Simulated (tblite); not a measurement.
# Geometry relaxation, with input and output: C$_{3}$H$_{10}$FSi$_{2}$

The run: geometry relaxation of C$_{3}$H$_{10}$FSi$_{2}$, multiplicity 2. Method and program: GFN2-xTB geometry optimisation, gas phase (tblite 0.8.0).

It belongs to a series of runs on one base structure; here: H removed from Si.

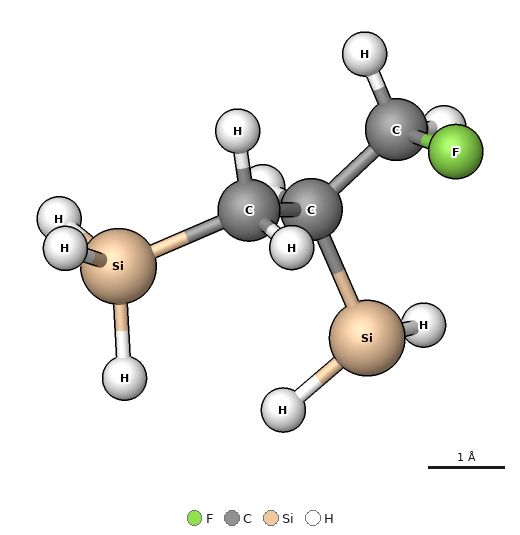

*The starting structure (ball-and-stick view, seen at a tilt).*

Bond lengths as drawn: C–C 1.54 to 1.55 Å, C–F 1.37 Å, C–H 1.08 to 1.10 Å, C–Si 1.88 to 1.92 Å and H–Si 1.48 to 1.49 Å.

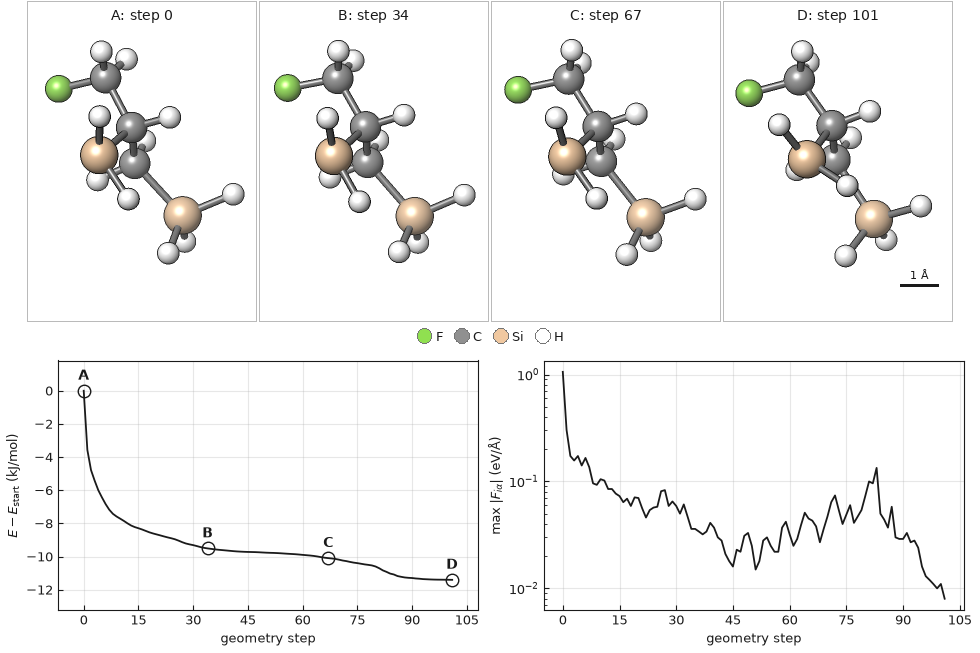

*Frames of the relaxation (ball-and-stick view, seen at an oblique angle) above the curves, on which the letters mark them (steps are counted from 0).*

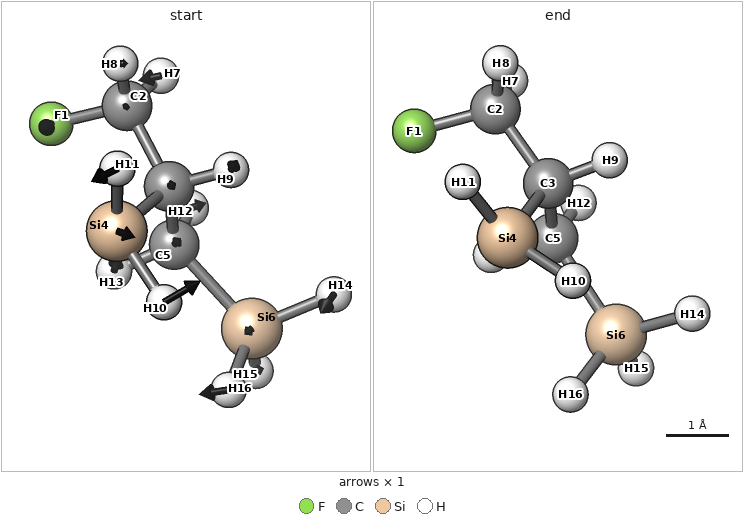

*Before (left) and after (right) the relaxation, at one scale (ball-and-stick view, seen at an oblique angle). The black arrows give the displacements, at true length.*

H10 moves most after the best rigid fit: 0.72 Å. By element the largest moves are H 0.72 Å, F 0.51 Å, Si 0.34 Å, C 0.18 Å. Distances before and after: Si6–H16 1.494 → 1.464 Å, C5–Si6 1.877 → 1.902 Å, C2–C3 1.545 → 1.521 Å, Si6–H14 1.487 → 1.467 Å. Among the angles that change: H10–Si4–H11 108.2° → 112.6°, Si6–C5–H12 105.2° → 109.1°, C3–Si4–H11 108.6° → 111.6°. The energy falls by 11.4 kJ/mol in 101 geometry steps. Largest force component: 1.1 eV/Å at the start, 0.008 eV/Å at the end. (Atoms are counted from 1 in the order of the input.)

The input that produced these results follows, with the program's output.

## The input
```
{"job": {"kind": "relax", "xc": "GFN2-xTB", "basis": "xTB"}, "charge": 0, "multiplicity": 2}
F     -2.079300    -1.612000     0.322600
C     -1.640800    -0.942900    -0.786200
C     -0.544400     0.055200    -0.353100
Si    -1.326800     1.482600     0.665700
C      0.609100    -0.696300     0.348300
Si     2.272600     0.167900     0.438400
H     -1.231800    -1.690400    -1.472600
H     -2.487200    -0.461800    -1.254700
H     -0.173200     0.526300    -1.273500
H     -0.293000     2.505600     0.926700
H     -2.399400     2.104200    -0.140500
H      0.797300    -1.627800    -0.208500
H      0.309000    -0.994400     1.363800
H      2.694300     0.608400    -0.918100
H      3.291400    -0.762400     0.977400
H      2.194500     1.346600     1.352800
```

The first line tells a small driver script what to run in tblite; the rest is the geometry in Å.

Launch command:
```bash
OMP_NUM_THREADS=1 python <driver script> task.json out
```

## What the program printed
```
step      E/eV     max force
  0    -534.38395    1.117
  1    -534.42095    0.363
  2    -534.43351    0.218
  3    -534.44014    0.200
  4    -534.44612    0.208
  5    -534.45061    0.160
  6    -534.45476    0.209
  7    -534.45828    0.165
  8    -534.46085    0.109
  9    -534.46252    0.107
 10    -534.46388    0.112
 11    -534.46528    0.103
 12    -534.46680    0.104
 13    -534.46817    0.088
 14    -534.46914    0.088
 15    -534.46986    0.084
 16    -534.47064    0.078
 17    -534.47153    0.088
 18    -534.47241    0.080
 19    -534.47312    0.082
 20    -534.47373    0.073
 21    -534.47434    0.061
 22    -534.47498    0.053
 23    -534.47558    0.060
 24    -534.47612    0.063
 25    -534.47675    0.070
 26    -534.47761    0.085
 27    -534.47858    0.086
 28    -534.47939    0.072
 29    -534.47994    0.081
 30    -534.48041    0.072
 31    -534.48100    0.057
 32    -534.48163    0.072
 33    -534.48213    0.056
 34    -534.48248    0.039
 35    -534.48278    0.039
 36    -534.48307    0.038
 37    -534.48333    0.035
 38    -534.48353    0.035
 39    -534.48374    0.042
 40    -534.48396    0.038
 41    -534.48417    0.036
 42    -534.48435    0.035
 43    -534.48448    0.028
 44    -534.48459    0.025
 45    -534.48467    0.020
 46    -534.48472    0.027
 47    -534.48478    0.023
 48    -534.48488    0.033
 49    -534.48501    0.035
 50    -534.48513    0.027
 51    -534.48522    0.018
 52    -534.48528    0.020
 53    -534.48538    0.030
 54    -534.48551    0.034
 55    -534.48567    0.034
 56    -534.48582    0.027
 57    -534.48595    0.026
 58    -534.48609    0.042
 59    -534.48628    0.050
 60    -534.48650    0.042
 61    -534.48670    0.029
 62    -534.48690    0.033
 63    -534.48715    0.054
 64    -534.48749    0.068
 65    -534.48789    0.056
 66    -534.48826    0.053
 67    -534.48853    0.046
 68    -534.48875    0.039
 69    -534.48905    0.045
 70    -534.48952    0.057
 71    -534.49004    0.077
 72    -534.49041    0.081
 73    -534.49091    0.069
 74    -534.49135    0.046
 75    -534.49166    0.056
 76    -534.49205    0.064
 77    -534.49245    0.044
 78    -534.49275    0.050
 79    -534.49310    0.055
 80    -534.49377    0.086
 81    -534.49486    0.116
 82    -534.49621    0.107
 83    -534.49713    0.150
 84    -534.49820    0.059
 85    -534.49875    0.049
 86    -534.49973    0.045
 87    -534.50021    0.061
 88    -534.50062    0.034
 89    -534.50084    0.035
 90    -534.50097    0.032
 91    -534.50124    0.038
 92    -534.50141    0.032
 93    -534.50164    0.035
 94    -534.50175    0.028
 95    -534.50186    0.018
 96    -534.50194    0.014
 97    -534.50199    0.014
 98    -534.50201    0.012
 99    -534.50204    0.013
100    -534.50207    0.013
101    -534.50210    0.009
```

## Trajectory as extended XYZ (Å, eV, eV/Å), 7 of the 102 frames kept, from step=0 to step=101
```
16
Properties=species:S:1:pos:R:3:forces:R:3 step=0 energy=-534.38395
F    -2.0793   -1.6120    0.3226   -0.3130  -0.1480   0.0770
C    -1.6408   -0.9429   -0.7862    1.0600   0.2140   0.2800
C    -0.5444    0.0552   -0.3531   -0.1730  -0.1390   0.0610
Si   -1.3268    1.4826    0.6657    0.2550   0.2900  -0.2640
C     0.6091   -0.6963    0.3483   -0.4830  -0.2500  -0.1850
Si    2.2726    0.1679    0.4384    0.6500   0.7080   0.1650
H    -1.2318   -1.6904   -1.4726    0.0180  -0.1510  -0.0240
H    -2.4872   -0.4618   -1.2547   -0.3670   0.2400  -0.0520
H    -0.1732    0.5263   -1.2735    0.0700  -0.1660  -0.0120
H    -0.2930    2.5056    0.9267   -0.1840  -0.2080   0.0910
H    -2.3994    2.1042   -0.1405    0.0590  -0.1630   0.1740
H     0.7973   -1.6278   -0.2085   -0.1780   0.0480   0.1260
H     0.3090   -0.9944    1.3638   -0.0880   0.0200  -0.3110
H     2.6943    0.6084   -0.9181   -0.1260  -0.0980   0.3260
H     3.2914   -0.7624    0.9774   -0.2370   0.1480  -0.1280
H     2.1945    1.3466    1.3528    0.0360  -0.3450  -0.3230
16
Properties=species:S:1:pos:R:3:forces:R:3 step=17 energy=-534.47153
F    -2.1286   -1.5597    0.3330   -0.0280   0.0080  -0.0010
C    -1.6182   -0.9306   -0.7788   -0.0320  -0.0130  -0.0120
C    -0.5168    0.0459   -0.3879   -0.0170   0.0410   0.0000
Si   -1.2581    1.4893    0.6214   -0.0260   0.0390   0.0070
C     0.6045   -0.7040    0.3338    0.0360  -0.0210  -0.0070
Si    2.2677    0.2022    0.4507    0.0560   0.0460   0.0010
H    -1.2403   -1.7199   -1.4400    0.0020  -0.0590   0.0330
H    -2.4643   -0.4326   -1.2652    0.0100   0.0350  -0.0060
H    -0.1261    0.4380   -1.3360    0.0160   0.0340  -0.0110
H    -0.2765    2.4986    1.0057   -0.0150  -0.0490  -0.0270
H    -2.4166    2.0469   -0.0789    0.0350  -0.0100   0.0250
H     0.7896   -1.6411   -0.1994    0.0110  -0.0690  -0.0540
H     0.2598   -0.9968    1.3268   -0.0170   0.0130   0.0360
H     2.6640    0.6421   -0.8918   -0.0070  -0.0100   0.0020
H     3.2601   -0.7419    0.9695   -0.0050   0.0240  -0.0020
H     2.1922    1.3726    1.3258   -0.0180  -0.0100   0.0170
16
Properties=species:S:1:pos:R:3:forces:R:3 step=34 energy=-534.48248
F    -2.2530   -1.4185    0.3460    0.0150  -0.0180   0.0080
C    -1.6305   -0.9251   -0.7790   -0.0310  -0.0180   0.0050
C    -0.5056    0.0279   -0.3987   -0.0360   0.0090  -0.0040
Si   -1.2389    1.4589    0.6350    0.0040   0.0210   0.0030
C     0.6231   -0.7263    0.3117   -0.0100   0.0110  -0.0220
Si    2.2659    0.2219    0.4496   -0.0080  -0.0010   0.0060
H    -1.2647   -1.7947   -1.3394   -0.0070  -0.0080   0.0250
H    -2.4124   -0.4211   -1.3590    0.0330   0.0040  -0.0210
H    -0.1247    0.4253   -1.3494    0.0230   0.0050   0.0190
H    -0.2308    2.4454    1.0000   -0.0210   0.0240  -0.0070
H    -2.4120    2.0265   -0.0282    0.0260  -0.0040   0.0100
H     0.8175   -1.6545   -0.2368    0.0180  -0.0100  -0.0050
H     0.2785   -1.0294    1.3034    0.0050  -0.0100  -0.0200
H     2.6574    0.6819   -0.8881   -0.0090   0.0010   0.0230
H     3.2927   -0.6799    0.9751   -0.0170  -0.0070  -0.0130
H     2.1301    1.3706    1.3463    0.0140   0.0010  -0.0060
16
Properties=species:S:1:pos:R:3:forces:R:3 step=50 energy=-534.48513
F    -2.2950   -1.3719    0.3535    0.0120   0.0110   0.0000
C    -1.6337   -0.9273   -0.7700    0.0060  -0.0040  -0.0050
C    -0.5056    0.0251   -0.3953   -0.0150  -0.0090  -0.0100
Si   -1.2290    1.4606    0.6417    0.0100  -0.0100  -0.0020
C     0.6290   -0.7337    0.2986   -0.0200   0.0000  -0.0070
Si    2.2611    0.2266    0.4566    0.0080   0.0120   0.0090
H    -1.2616   -1.8232   -1.2823   -0.0120  -0.0050  -0.0030
H    -2.3869   -0.4358   -1.3962    0.0030  -0.0030   0.0100
H    -0.1269    0.4247   -1.3460   -0.0010   0.0040   0.0090
H    -0.2344    2.4703    0.9772    0.0170   0.0140  -0.0010
H    -2.4073    2.0222   -0.0123   -0.0250  -0.0050  -0.0080
H     0.8383   -1.6455   -0.2727    0.0010   0.0040  -0.0100
H     0.2864   -1.0691    1.2798    0.0000   0.0070   0.0090
H     2.6459    0.7066   -0.8754    0.0050   0.0000   0.0140
H     3.2836   -0.6877    0.9669    0.0090   0.0000  -0.0050
H     2.1286    1.3672    1.3644    0.0020  -0.0160   0.0010
16
Properties=species:S:1:pos:R:3:forces:R:3 step=67 energy=-534.48853
F    -2.3142   -1.2802    0.4007   -0.0020  -0.0270   0.0020
C    -1.6425   -0.9215   -0.7478    0.0100   0.0120   0.0070
C    -0.4989    0.0290   -0.4187    0.0000  -0.0050   0.0000
Si   -1.2066    1.4723    0.6214    0.0260   0.0020  -0.0380
C     0.6400   -0.7344    0.2622   -0.0140  -0.0090   0.0030
Si    2.2669    0.2225    0.4915    0.0050   0.0130  -0.0010
H    -1.2876   -1.8549   -1.2021   -0.0220   0.0080  -0.0070
H    -2.3866   -0.4541   -1.4021    0.0140   0.0020  -0.0060
H    -0.1359    0.4161   -1.3799    0.0010   0.0060   0.0100
H    -0.2336    2.5368    0.8357    0.0060   0.0000  -0.0130
H    -2.4562    1.9442    0.0291   -0.0040   0.0090   0.0190
H     0.8679   -1.6236   -0.3370   -0.0020  -0.0010  -0.0070
H     0.2800   -1.1055    1.2242    0.0290  -0.0070   0.0260
H     2.6671    0.7947   -0.7979   -0.0190   0.0170  -0.0070
H     3.2986   -0.7216    0.9251   -0.0050  -0.0110   0.0130
H     2.1340    1.2892    1.4843   -0.0230  -0.0080  -0.0020
16
Properties=species:S:1:pos:R:3:forces:R:3 step=84 energy=-534.49820
F    -2.3152   -1.2231    0.4434   -0.0040  -0.0160  -0.0200
C    -1.6567   -0.9099   -0.7257    0.0320   0.0120  -0.0110
C    -0.4767    0.0063   -0.4378   -0.0070   0.0250  -0.0090
Si   -1.1010    1.5016    0.5797   -0.0250   0.0460  -0.0270
C     0.6552   -0.7730    0.2330   -0.0310   0.0000  -0.0040
Si    2.2382    0.2314    0.5467   -0.0030  -0.0110   0.0010
H    -1.3435   -1.8607   -1.1728   -0.0040  -0.0320   0.0180
H    -2.3948   -0.4311   -1.3780   -0.0130   0.0190   0.0120
H    -0.1111    0.3622   -1.4092   -0.0440   0.0170  -0.0270
H    -0.1727    2.6252    0.4884   -0.0020   0.0080   0.0040
H    -2.4647    1.8686    0.1984    0.0360  -0.0180   0.0190
H     0.9043   -1.6306   -0.4023    0.0190  -0.0090   0.0500
H     0.2855   -1.1799    1.1777    0.0210  -0.0350  -0.0290
H     2.6050    0.9620   -0.6712   -0.0180   0.0030   0.0060
H     3.3099   -0.7118    0.8688    0.0280   0.0030   0.0260
H     2.0304    1.1718    1.6496    0.0150  -0.0110  -0.0090
16
Properties=species:S:1:pos:R:3:forces:R:3 step=101 energy=-534.50210
F    -2.3086   -1.1825    0.4753    0.0050   0.0040  -0.0040
C    -1.6661   -0.9001   -0.7109    0.0010   0.0010   0.0030
C    -0.4625   -0.0034   -0.4637   -0.0010  -0.0020   0.0000
Si   -1.0211    1.5339    0.5328    0.0010   0.0000  -0.0020
C     0.6642   -0.7948    0.2044   -0.0070  -0.0040   0.0000
Si    2.2192    0.2281    0.5935   -0.0010   0.0070   0.0010
H    -1.3823   -1.8670   -1.1445    0.0010   0.0020   0.0010
H    -2.4085   -0.4153   -1.3545    0.0030  -0.0020   0.0030
H    -0.1144    0.3267   -1.4507   -0.0020  -0.0010   0.0010
H    -0.1735    2.6882    0.2422   -0.0030  -0.0040   0.0000
H    -2.4396    1.8154    0.3344   -0.0030   0.0030   0.0030
H     0.9397   -1.6334   -0.4442    0.0020   0.0060   0.0030
H     0.2788   -1.2365    1.1268    0.0020  -0.0010  -0.0070
H     2.5477    1.0638   -0.5661    0.0040  -0.0050   0.0040
H     3.3319   -0.6900    0.8487    0.0020  -0.0030   0.0020
H     1.9875    1.0758    1.7649   -0.0040  -0.0030  -0.0080
```

## Summary

```csv
quantity,value
outcome,converged
total energy,−534.5021 eV
hardware,"1 CPU thread, shared host"
wall time,0.68 s
peak memory,0.17 GiB
```

Hardware used: one thread of Arm Neoverse V1. The machine was shared with other jobs.
